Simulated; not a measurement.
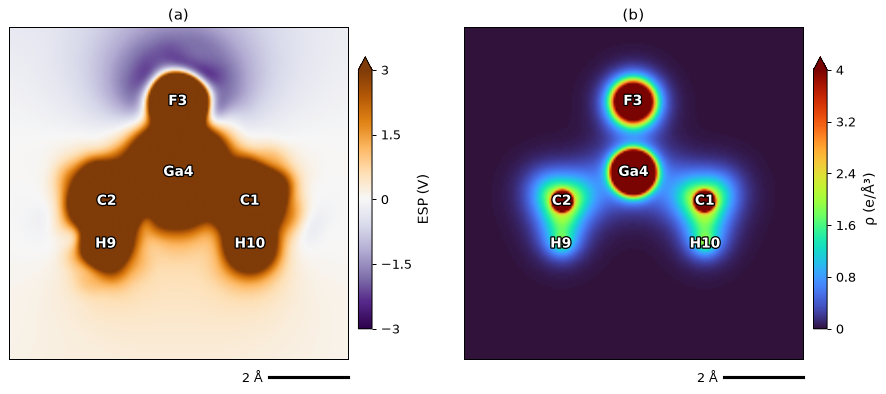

Figure 1: C$_{2}$H$_{6}$FGa (SMILES [CH3][Ga]([CH3])[F]). (a) electrostatic potential; (b) electron density on the plane of atoms C1, Ga4 and F3.

Geometry: PBE0-D3(BJ)/pcseg-1.

Theory: isolated molecule in a Gaussian basis; Kohn-Sham density functional theory, functional PBE0.

```
atom    x (Å)    y (Å)    z (Å)
   C  -1.4734  -1.0439   1.4332
   C   1.7950   0.2649   0.5572
   F   1.1918  -2.6535   1.4607
  Ga   0.4591  -1.0446   1.1294
   H  -1.6913  -1.4596   2.4244
   H  -1.9575  -1.6942   0.6934
   H   2.4149  -0.1632  -0.2397
   H   2.4601   0.4963   1.3992
   H   1.3454   1.1980   0.2014
   H  -1.9118  -0.0431   1.3594
```

Interpret the plot.

The section cuts through C, F, Ga and H sites.
Ga–F (1.80 Å): ρ at the midpoint is about 0.8 e/Å³.
C–Ga (1.96 Å): ρ at the midpoint is about 0.8 e/Å³.
C–H (1.10 Å): the density is about 1.9 e/Å³ at the midpoint.
Outside the dense part of the molecule the potential is most negative (−2.3 V) near F3.

The run behind this (10 atoms in its input) took 13 s of wall time on 2 threads of Intel Xeon at 2.5 GHz (Skylake/Cascade Lake). Command: `dft run input.yaml --threads 2 --pin off --max-ram 4350MiB --events-out events.jsonl --progress --plain --runs-dir runs`. The host was shared, so the time is rough. The program was a development build.
